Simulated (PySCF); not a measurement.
C₂H₁₁GeNSi₂

The calculation's input:

```
{"job": {"kind": "uv", "xc": "PBE0", "basis": "def2-SVPD", "nstates": 8, "ntriplets": 3}, "charge": 0, "multiplicity": 1}
C     -2.626652     0.485735     0.227358
N     -1.236856     0.339934    -0.108815
Si    -0.430824    -0.987234    -0.901255
C      1.152790     0.046042    -0.602853
Ge     2.550255    -0.813704     0.445695
Si     0.108662     1.367475     0.306788
H     -2.855971     0.038548     1.200706
H     -2.892863     1.542482     0.268258
H     -3.247241    -0.002726    -0.524714
H     -0.544286    -2.259085    -0.180616
H     -0.847755    -1.158972    -2.296792
H      1.596885     0.417140    -1.524731
H      3.192218    -1.961952    -0.284877
H      3.670164     0.129621     0.791909
H      2.051421    -1.366603     1.745325
H      0.319031     1.505295     1.750929
H      0.034024     2.690034    -0.322225
```

Launched as:

```sh
OMP_NUM_THREADS=1 python probes_run.py task.json out
```

Geometry: GFN2-xTB.

All numbers below come from PBE0/def2-SVPD, SCF density, gas phase (PySCF).

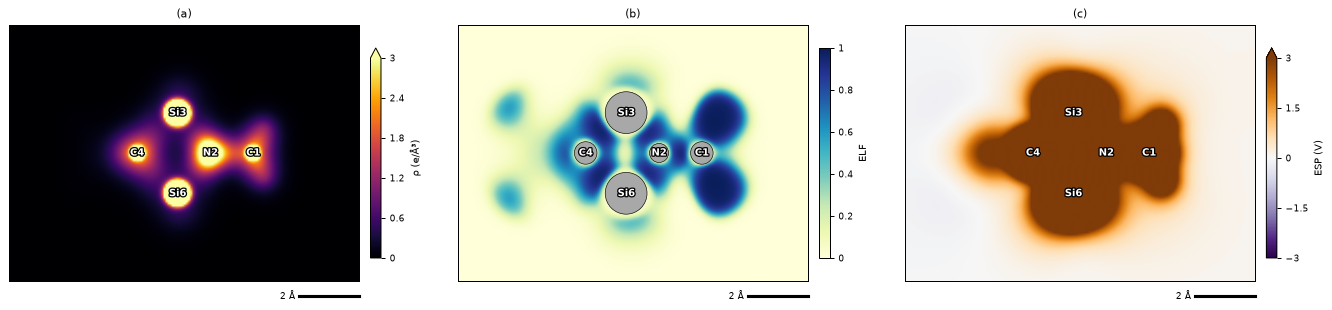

Figure 1. (a) total electron density; (b) electron localisation function; (c) molecular electrostatic potential on the plane of atoms Si3, N2 and Si6. Grey discs cover the atomic cores in the ELF map.

Interpret the plot.

Answer. The section cuts through C, N and Si sites.
C–N (1.44 Å): ρ is about 1.9 e/Å³ halfway; the ELF peaks at about 0.95 between the atoms; a shared electron pair.
Si–N (1.74 Å): ρ is about 1 e/Å³ halfway; the ELF peaks at about 0.90 between the atoms: a polar covalent bond.
C–Si (1.91 Å): ρ at the midpoint is about 0.87 e/Å³; the ELF peaks at about 0.95 between the atoms; a covalent bond.
The potential has no marked negative region in this plane.

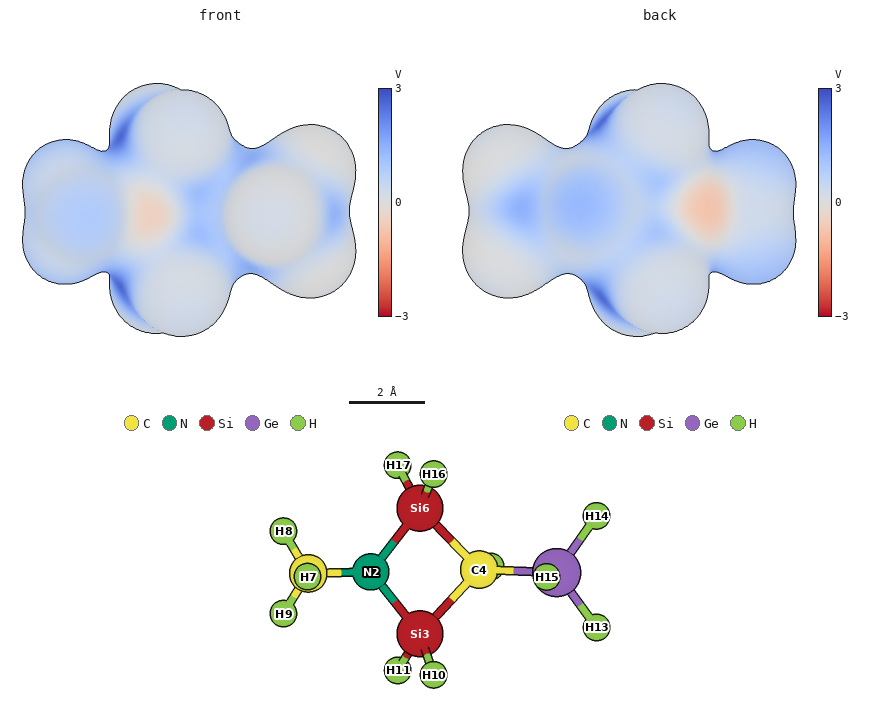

Figure 2. The electrostatic potential painted on the density surface at 0.004 e/bohr³, seen from the front and from behind; the colour scale runs from red (negative) to blue (positive). The bare structure is drawn below in the same view.

Describe the electrostatic potential map.

Answer. The most negative region (about −0.6 V) lies over N2, the most positive (about +2.4 V) over Si3 and Si6.

What dipole moment does the calculation give?

Answer. Its dipole moment is 1.12 D.

The TDDFT PBE0/def2-SVPD run behind this (17 atoms in its input) took 1.8 min of wall time on one thread of Arm Neoverse N1, with a peak memory of 0.88 GiB. The host was shared with other jobs.
